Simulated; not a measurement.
Input of the run:

```
crystal:
  lattice:
    - [-0.059013, 5.807114, 0.109477]
    - [6.074684, -0.059013, -0.096172]
    - [3.094626, 2.775253, -5.352144]
  atoms:
    - { symbol: Ag, position: [0.99424, 0.043352, 0.008483] }
    - { symbol: Ag, position: [0.758695, 0.243813, 0.502756] }
    - { symbol: Se, position: [0.327944, 0.344273, 0.781295] }
    - { symbol: Se, position: [0.611596, 0.17157, 0.223304] }
    - { symbol: Se, position: [0.862848, 0.853732, 0.796084] }
    - { symbol: Se, position: [0.13385, 0.624917, 0.260333] }
    - { symbol: Cr, position: [0.560369, 0.54224, 0.983417], spin: 3, spin_axis: [-0.01016, 0.99977, 0.01885] }
    - { symbol: Cr, position: [0.224312, 0.750846, 0.495813], spin: 3, spin_axis: [-0.01016, 0.99977, 0.01885] }
kpoints:
  mp_grid: { grid: [4, 4, 4], shift: [0.0, 0.5, 0.5] }
magnetization:
  noncollinear: true
  spin_orbit: true
scf:
  occupations: { method: fermi_dirac }
  lower_state_search: "off"
  max_iter: 200
hamiltonian:
  pseudopotentials: { kind: paw_fr }
  xc: r2scan
basis:
  ecutwfc: 500
  fft_grid_basis: typed
output:
  forces: true
  stress: true
  eigenvalues: true
  bader: true
  populations: true
  elf: true
  write_potential: true
  volumetric_format: npy
  dos:
    e_range: [-12, 8]
    de: 0.05
    projected: { site_lists: { Ag: [Ag], Cr: [Cr], Se: [Se] } }
    method: { smearing: { sigma: 0.1, scheme: gaussian } }
checkpoint:
  read: saved_state
```

Predict the main features of the density of states.

It is a metal. The density of states at the Fermi level is about 3.2 per eV and cell (mean within 0.25 eV), or 0.4 per atom. By projected weight, the states within 0.3 eV of the Fermi level are Cr 3d (45 %) and Se 4p (45 %). Over the range shown, the centre of the Ag 4d weight lies 4.1 eV below the Fermi level, and the shell is essentially full. The tallest peak in the window is at −4.9 eV; by projected weight it is Ag 4d (50 %) and Se 4p (40 %).

The run is magnetic, with a net spin moment of 6.0 μB a cell, so time reversal doesn't pair the spinor levels. The structure was built from a prototype or by substitution, so it need not be a known phase. The atoms aren't at rest in this cell (largest force 8.4 eV/Å), so the relaxed material can differ. The cell is at 9 GPa in this functional.

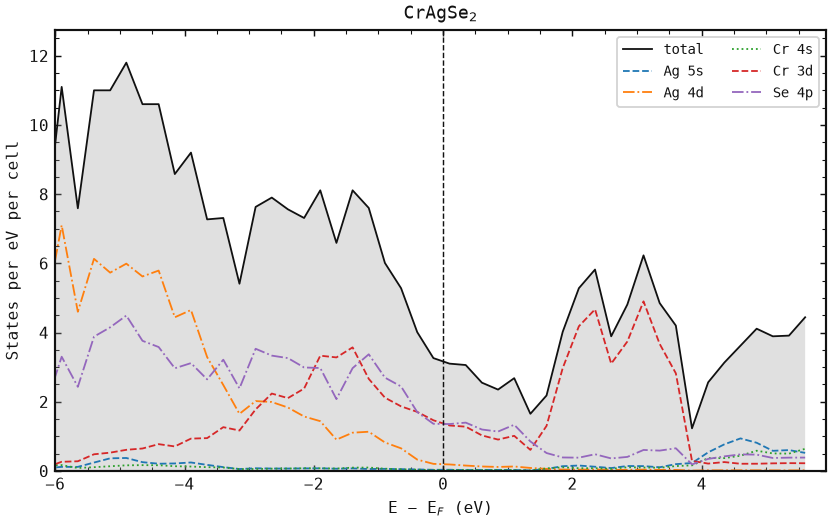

Density of states. Energies are counted from the Fermi level. The partial curves are projected on Löwdin-orthogonalised atomic shells.

Source: calculation with the program.

Time and hardware: the run behind this (8 atoms in its input) needed 4.6 min of wall time on 4 threads (processor not recorded). The program was a development build.
